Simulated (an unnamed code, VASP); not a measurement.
**Cross-check of Y2Te2MoPb2 (Pb/MoTe2/Y) between VASP and the unnamed code**

One calculation is typed for both programs; each brings its own data sets and cutoff. How far apart do they land? The structure shown is the end of the VASP relaxation below.

Method: plane waves, with VASP 6.6.1 beside it; single point at PBE, in the unnamed code.

In doubt: too few empty bands were carried, so the values of those runs are not to be relied on.

## 1. Set-up

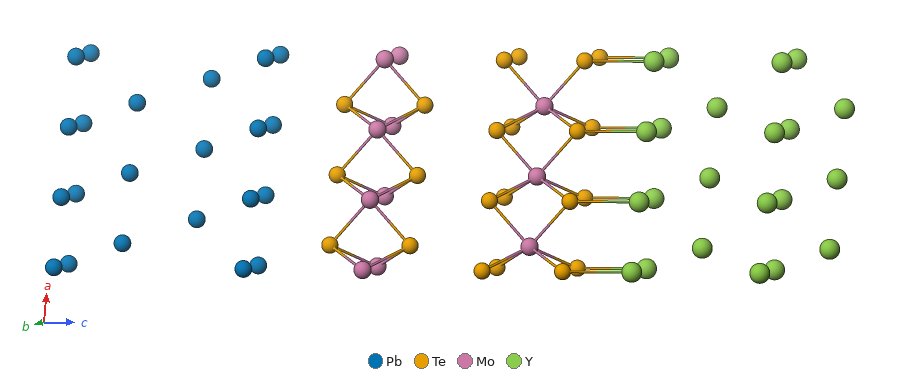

The cell as given, from the side, with the c axis across the page (lead blue, tellurium orange, molybdenum pink, yttrium green). 3×1×1 cells are drawn. Bonds to atoms that aren't drawn are left out. Some periodic images of atoms are drawn too.

The cell holds 14 atoms: 4 Pb, 4 Te, 2 Mo and 4 Y. Its edges and angles: a = 3.520 Å, b = 3.520 Å, c = 49.928 Å, α = 90.0°, β = 90.0°, γ = 120.0°. It derives from  (Pb/MoTe2/Y). Vacuum lies along c.

Coordinates:

```xyz
14
Lattice="3.5200 0.0000 0.0000 -1.7600 3.0484 0.0000 0.0000 0.0000 49.9280" Properties=species:S:1:pos:R:3
Pb    0.0000    0.0000    7.5165
Pb    0.0000    2.0323   10.2837
Pb    1.7600    1.0161   13.3144
Pb    0.0000    0.0000   16.0923
Te    0.0000    2.0323   19.6679
Te    0.0000    2.0323   23.2972
Te    0.0000    0.0000   26.8915
Te    0.0000    0.0000   30.5331
Mo    0.0000    0.0000   21.4843
Mo    0.0000    2.0323   28.7046
Y     0.0000    0.0000   33.6626
Y     0.0000    2.0323   36.5191
Y     0.0000    0.0000   39.4553
Y     0.0000    2.0323   42.2856
```

## 2. VASP: relaxation, PBE

This run makes the geometry at which the two programs are then compared.

Lines of VASP's logs that name or quote its potential files are left out.

INCAR

```
SYSTEM = Y2Te2MoPb2
PREC = Normal
ENCUT = 300
EDIFF = 1E-05
NELM = 120
ISMEAR = -1
SIGMA = 0.1
LREAL = Auto
ALGO = Fast
GGA = PE
NBANDS = 62
LORBIT = 11
LWAVE = .FALSE.
LCHARG = .FALSE.
KPAR = 4
IBRION = 1
NSW = 60
ISIF = 2
EDIFFG = -0.03
POTIM = 0.3
MAXMIX = 40
IDIPOL = 3
LDIPOL = .TRUE.
DIPOL = 0.5 0.5 0.5
```

POSCAR

```
Y2Te2MoPb2
1.0
    3.5200000000      0.0000000000      0.0000000000
   -1.7600000000      3.0484094213      0.0000000000
    0.0000000000      0.0000000000     49.9279532375
Pb Te Mo Y
4 4 2 4
Direct
    0.0000000000      0.0000000000      0.1506051050
    0.3333333300      0.6666666700      0.2061060869
    0.6666666700      0.3333333300      0.2665995318
    0.0000000000      0.0000000000      0.3223997651
    0.3333333300      0.6666666700      0.3938125464
    0.3333333300      0.6666666700      0.4669241785
    0.0000000000      0.0000000000      0.5385302656
    0.0000000000      0.0000000000      0.6114444803
    0.0000000000      0.0000000000      0.4303744457
    0.3333333300      0.6666666700      0.5748733902
    0.0000000000      0.0000000000      0.6742359043
    0.3333333300      0.6666666700      0.7312832319
    0.0000000000      0.0000000000      0.7901964511
    0.3333333300      0.6666666700      0.8468701712
```

KPOINTS

```
Automatic mesh
0
Gamma
9 9 1
0 0 0
```

Potentials, in the order of the species: Pb, Te, Mo and Y_sv (PBE family, release 64).

Started as:

```
mpirun -np 4 vasp_std
```

Numbers of over 12 decimals in the logs are rounded to 6 here.

The log of the run:

```text
[banner, memory and clock lines left out]
running    4 mpi-ranks, on    1 nodes
 distrk:  each k-point on    1 cores,    4 groups
 distr:  one band on    1 cores,    1 groups

 POSCAR found type information on POSCAR PbTeMoY
 POSCAR found :  4 types and      14 ions
 LDA part: xc-table for (Slater+PW92), standard interpolation
 POSCAR, INCAR and KPOINTS ok, starting setup
 FFT: planning ... GRIDC
 FFT: planning ... GRID_SOFT
 FFT: planning ... GRID
 WAVECAR not read
 entering main loop
       N       E                     dE             d eps       ncg     rms          rms(c)
DAV:   1     0.449542608757E+03    0.44954E+03   -0.30451E+04  1784   0.870E+02
DAV:   2    -0.183436984959E+02   -0.46789E+03   -0.44826E+03  1784   0.235E+02
DAV:   3    -0.737372494921E+02   -0.55394E+02   -0.54009E+02  2316   0.597E+01
DAV:   4    -0.791208826147E+02   -0.53836E+01   -0.53502E+01  2480   0.179E+01
DAV:   5    -0.794002908505E+02   -0.27941E+00   -0.27906E+00  2344   0.381E+00    0.656E+01
RMM:   6    -0.541222159766E+03   -0.46182E+03   -0.17257E+02  2333   0.401E+01    0.361E+01
RMM:   7    -0.194329315717E+04   -0.14021E+04   -0.43408E+02  2387   0.745E+01    0.104E+02
RMM:   8    -0.938197590538E+03    0.10051E+04   -0.22253E+02  2396   0.339E+01    0.995E+01
RMM:   9    -0.687123483655E+03    0.25107E+03   -0.91897E+01  2293   0.214E+01    0.877E+01
RMM:  10    -0.449596158498E+03    0.23753E+03   -0.26248E+02  2172   0.346E+01    0.371E+01
[... 100 further cycles ...]
RMM: 111    -0.750389978081E+02   -0.16724E-02   -0.17926E-03  2001   0.510E-02    0.621E-01
RMM: 112    -0.750374511860E+02    0.15466E-02   -0.10871E-03  1915   0.383E-02    0.539E-01
RMM: 113    -0.750342050009E+02    0.32462E-02   -0.35508E-04  1755   0.252E-02    0.267E-01
RMM: 114    -0.750338314877E+02    0.37351E-03   -0.30195E-04  1617   0.197E-02    0.253E-01
RMM: 115    -0.750327464805E+02    0.10850E-02   -0.43437E-04  1769   0.252E-02    0.216E-01
RMM: 116    -0.750321835067E+02    0.56297E-03   -0.72046E-04  1790   0.264E-02    0.255E-01
RMM: 117    -0.750320918776E+02    0.91629E-04   -0.29910E-04  1516   0.180E-02    0.232E-01
RMM: 118    -0.750323340786E+02   -0.24220E-03   -0.22734E-04  1406   0.141E-02    0.319E-01
RMM: 119    -0.750321542724E+02    0.17981E-03   -0.13944E-04  1102   0.978E-03    0.284E-01
RMM: 120    -0.750321348480E+02    0.19424E-04   -0.61387E-05   830   0.627E-03
|                                                                             |
|           W    W    AA    RRRRR   N    N  II  N    N   GGGG   !!!           |
|           W    W   A  A   R    R  NN   N  II  NN   N  G    G  !!!           |
|           W    W  A    A  R    R  N N  N  II  N N  N  G       !!!           |
|           W WW W  AAAAAA  RRRRR   N  N N  II  N  N N  G  GGG   !            |
|           WW  WW  A    A  R   R   N   NN  II  N   NN  G    G                |
|           W    W  A    A  R    R  N    N  II  N    N   GGGG   !!!           |
|                                                                             |
|     The electronic self-consistency was not achieved in the given           |
|     number of steps (NELM). The forces and other quantities evaluated       |
|     might not be reliable so examine the results carefully. If you find     |
|     spurious results, we suggest increasing NELM, if you were close to      |
|     convergence or switching to a different ALGO or adjusting the           |
|     density mixing parameters otherwise.                                    |
|                                                                             |

   1 F= -.75032135E+02 E0= -.74853276E+02  d E =-.750321E+02
[... from here on, the cycles between the ionic steps are left out ...]
   2 F= -.75042853E+02 E0= -.74862927E+02  d E =-.107185E-01
   3 F= -.75043622E+02 E0= -.74863752E+02  d E =-.768819E-03
   4 F= -.75043958E+02 E0= -.74864026E+02  d E =-.335741E-03
   5 F= -.75044166E+02 E0= -.74864240E+02  d E =-.207989E-03
   6 F= -.75044170E+02 E0= -.74864268E+02  d E =-.390433E-05
   7 F= -.75044186E+02 E0= -.74864305E+02  d E =-.160033E-04
   8 F= -.75044229E+02 E0= -.74864312E+02  d E =-.433181E-04
 BRION: g(F)=  0.109E-03 g(S)=  0.000E+00 retain N=  2 mean eig= 3.38
 eig:   1.549  5.203
 bond charge predicted
       N       E                     dE             d eps       ncg     rms          rms(c)
DAV:   1    -0.750443434268E+02   -0.11185E-03   -0.97451E-03  1560   0.343E-01    0.443E-02
RMM:   2    -0.750445065313E+02   -0.16310E-03   -0.34138E-04  1586   0.581E-02    0.120E-01
RMM:   3    -0.750443864879E+02    0.12004E-03   -0.49075E-05  1359   0.212E-02    0.317E-02
RMM:   4    -0.750443958302E+02   -0.93423E-05   -0.10347E-05   900   0.922E-03
   9 F= -.75044396E+02 E0= -.74864470E+02  d E =-.166707E-03
 BRION: g(F)=  0.804E-04 g(S)=  0.000E+00 retain N=  3 mean eig= 3.78
 eig:   1.655  4.840  4.840
 reached required accuracy - stopping structural energy minimisation
```

Hardware: 4 MPI ranks of AMD EPYC 9R14 (Zen 4), shared host.

OUTCAR, selected parts (step 2):

```text
ion  position               nearest neighbor table
   1  0.000  0.000  0.151-   2 3.44   2 3.44   2 3.44
   2  0.333  0.667  0.206-   1 3.44   1 3.44   1 3.44   3 3.64   3 3.64   3 3.64
   3  0.667  0.333  0.267-   4 3.45   4 3.45   4 3.45   2 3.64   2 3.64   2 3.64
   4  0.000  0.000  0.322-   3 3.45   3 3.45   3 3.45
   5  0.333  0.667  0.394-   9 2.73   9 2.73   9 2.73   6 3.65
   6  0.333  0.667  0.467-   9 2.73   9 2.73   9 2.73   5 3.65
   7  0.000  0.000  0.539-  10 2.72  10 2.72  10 2.72   8 3.64
   8  0.000  0.000  0.611-  10 2.73  10 2.73  10 2.73  11 3.14   7 3.64
   9  0.000  0.000  0.430-   6 2.73   6 2.73   6 2.73   5 2.73   5 2.73   5 2.73
  10  0.333  0.667  0.575-   7 2.72   7 2.72   7 2.72   8 2.73   8 2.73   8 2.73
  11  0.000  0.000  0.674-   8 3.14  12 3.50  12 3.50  12 3.50
  12  0.333  0.667  0.731-  11 3.50  11 3.50  11 3.50  13 3.58  13 3.58  13 3.58
  13  0.000  0.000  0.790-  14 3.48  14 3.48  14 3.48  12 3.58  12 3.58  12 3.58
  14  0.333  0.667  0.847-  13 3.48  13 3.48  13 3.48

  LATTYP: Found a hexagonal cell.
 ALAT       =     3.5200000000
 C/A-ratio  =    14.1840776243

 Subroutine GETGRP returns: Found  6 space group operations
 (whereof  6 operations were pure point group operations)

The static configuration has the point symmetry C_3v.

 Found     12 irreducible k-points:

   k-points           NKPTS =     12   k-points in BZ     NKDIM =     12   number of bands    NBANDS=     62

   dimension x,y,z NGX =    16 NGY =   16 NGZ =  216
   dimension x,y,z NGXF=    32 NGYF=   32 NGZF=  432

   ENCUT  =  300.0 eV  22.05 Ry    4.70 a.u.   4.97  4.97 70.51*2*pi/ulx,y,z

   NELECT =      96.0000    total number of electrons

 k-points in reciprocal lattice and weights: Automatic mesh
   0.00000000  0.00000000  0.00000000       0.012
   0.11111111  0.00000000  0.00000000       0.074
   0.22222222  0.00000000  0.00000000       0.074
   0.33333333  0.00000000  0.00000000       0.074
   0.44444444  0.00000000  0.00000000       0.074
   0.11111111  0.11111111  0.00000000       0.074
   0.22222222  0.11111111  0.00000000       0.148
   0.33333333  0.11111111  0.00000000       0.148
   0.44444444  0.11111111  0.00000000       0.074
   0.22222222  0.22222222  0.00000000       0.074
   0.33333333  0.22222222  0.00000000       0.148
   0.33333333  0.33333333  0.00000000       0.025

 dipolmoment           0.000000      0.000000     -0.028146 electrons x Angstroem

 average (electrostatic) potential at core
       1 -44.5863       2 -44.5291       3 -44.5365       4 -44.6214       5 -91.7766
       6 -91.7438       7 -91.8139       8 -92.0634       9 -40.7862      10 -40.8369
      11 -37.7428      12 -37.5050      13 -37.4494      14 -37.9370

 E-fermi :   3.0580

 k-point     1 :       0.0000    0.0000    0.0000
  band No.  band energies     occupation
    ...
     40       1.4835      2.00000
     41       1.5695      2.00000
     42       1.5695      2.00000
     43       2.1298      1.99981
     44       2.3286      1.99864
     45       3.2270      0.31170
     46       3.6843      0.00380
     47       4.0588      0.00009
     48       4.5774      0.00000
     49       4.6071      0.00000
    ...

 k-point     2 :       0.1111    0.0000    0.0000
  band No.  band energies     occupation
    ...
     40       1.4211      2.00000
     41       1.4627      2.00000
     42       1.5425      2.00000
     43       2.2571      1.99934
     44       2.3199      1.99875
     45       3.2473      0.26201
     46       3.4666      0.03308
     47       3.8951      0.00046
     48       4.3008      0.00001
     49       4.4295      0.00000
    ...

 k-point     3 :       0.2222    0.0000    0.0000
  band No.  band energies     occupation
    ...
     42       1.7836      1.99999
     43       1.8421      1.99999
     44       2.4608      1.99492
     45       2.9885      1.33418
     46       3.1051      0.76904
     47       3.3529      0.09964
     48       3.6245      0.00691
     49       3.6882      0.00366
     50       3.7865      0.00137
     51       4.0099      0.00015
    ...

  Total        2.9874035      2.9874035      1.1912910      0.0000000      0.0000000      0.0000000
  in kB        8.9339753      8.9339753      3.5626135      0.0000000      0.0000000      0.0000000
  external PRESSURE =       7.1435214 kB  Pullay stress =       0.0000000 kB

  energy-cutoff  :      300.00
  volume of cell :      535.75
      direct lattice vectors                 reciprocal lattice vectors
     3.520000000  0.000000000  0.000000000     0.284090909  0.164019963  0.000000000
    -1.760000000  3.048409421  0.000000000     0.000000000  0.328039926  0.000000000
     0.000000000  0.000000000 49.927953237     0.000000000  0.000000000  0.020028860

 POSITION                                       TOTAL-FORCE (eV/Angst)
 -----------------------------------------------------------------------------------
      0.00000     -0.00000      7.51653         0.000000     -0.000000     -0.023462
     -0.00000      2.03227     10.28372         0.000000     -0.000000     -0.008763
      1.76000      1.01614     13.31437         0.000000     -0.000000     -0.005043
      0.00000     -0.00000     16.09232         0.000000     -0.000000     -0.004902
     -0.00000      2.03227     19.66786        -0.000000      0.000000     -0.011415
     -0.00000      2.03227     23.29725         0.000000      0.000000     -0.007772
      0.00000     -0.00000     26.89152        -0.000000     -0.000000      0.020979
      0.00000      0.00000     30.53315         0.000000     -0.000000      0.001506
      0.00000     -0.00000     21.48426         0.000000     -0.000000     -0.017359
     -0.00000      2.03227     28.70457         0.000000     -0.000000      0.014587
      0.00000     -0.00000     33.66258         0.000000     -0.000000      0.002934
     -0.00000      2.03227     36.51906        -0.000000     -0.000000      0.023010
     -0.00000     -0.00000     39.45532         0.000000     -0.000000      0.019932
     -0.00000      2.03227     42.28563         0.000000      0.000000     -0.004232
 -----------------------------------------------------------------------------------
    total drift:                                0.000036     -0.000024      0.063217

  FREE ENERGIE OF THE ION-ELECTRON SYSTEM (eV)
  ---------------------------------------------------
  free  energy   TOTEN  =       -75.0443958302 eV

  energy  without entropy=      -74.6845443175  energy(sigma->0) =      -74.86447007

 reached required accuracy - stopping structural energy minimisation

 vacuum level on the upper side and lower side of the slab         6.314         6.876

 total charge
# of ion       s       p       d       f       tot
--------------------------------------------------
    1        1.726   1.282   0.055   0.000   3.064
    2        1.742   1.308   0.069   0.000   3.119
    3        1.739   1.312   0.068   0.000   3.119
    4        1.731   1.266   0.059   0.000   3.056
    5        1.388   1.972   0.062   0.000   3.422
    6        1.386   1.971   0.062   0.000   3.419
    7        1.387   1.967   0.062   0.000   3.416
    8        1.373   1.990   0.072   0.000   3.435
    9        0.357   0.432   4.407   0.000   5.196
   10        0.349   0.425   4.416   0.000   5.190
   11        2.279   6.193   0.991   0.009   9.472
   12        2.289   6.234   0.974   0.008   9.505
   13        2.287   6.243   0.975   0.008   9.513
   14        2.299   6.151   0.963   0.006   9.419
--------------------------------------------------
tot         22.332  38.745  13.235   0.031  74.344

[... 3 further parts left out ...]
```

CONTCAR:

```
Y2Te2MoPb2
   1.00000000000000
     3.5200000000000000    0.0000000000000000    0.0000000000000000
    -1.7600000000000000    3.0484094213000001    0.0000000000000000
     0.0000000000000000    0.0000000000000000   49.9279532374999988
  Pb              Te              Mo              Y
     4     4     2     4
Direct
     0.0000000000000000   -0.0000000000000000    0.1505475695687430
     0.3333333300000021    0.6666666699999979    0.2059712807159323
     0.6666666699999979    0.3333333300000021    0.2666716652370136
     0.0000000000000000   -0.0000000000000000    0.3223108637973658
     0.3333333300000021    0.6666666699999979    0.3939248954554420
     0.3333333300000021    0.6666666699999979    0.4666172894229464
     0.0000000000000000   -0.0000000000000000    0.5386064608568715
     0.0000000000000000    0.0000000000000000    0.6115441402291273
     0.0000000000000000   -0.0000000000000000    0.4303052229791901
     0.3333333300000021    0.6666666699999979    0.5749197851083611
     0.0000000000000000   -0.0000000000000000    0.6742230549925581
     0.3333333300000021    0.6666666699999979    0.7314350708974272
    -0.0000000000000000   -0.0000000000000000    0.7902451825435556
     0.3333333300000021    0.6666666699999979    0.8469330721954546
```

(Continued in part 2 of 2.)

[Lines on the potential files, build, host, timing and source positions are cut from VASP's logs without a mark.]

[Logs are printed without paths, hosts, clocks, repeated set-up lines and the standing remarks that a program may print on its own settings, such as how far it seeks lower states.]

[Hosts, paths, dates, database ids (printed as entryN), source tags and the programs' standing remarks are cut or masked in the printed files.]
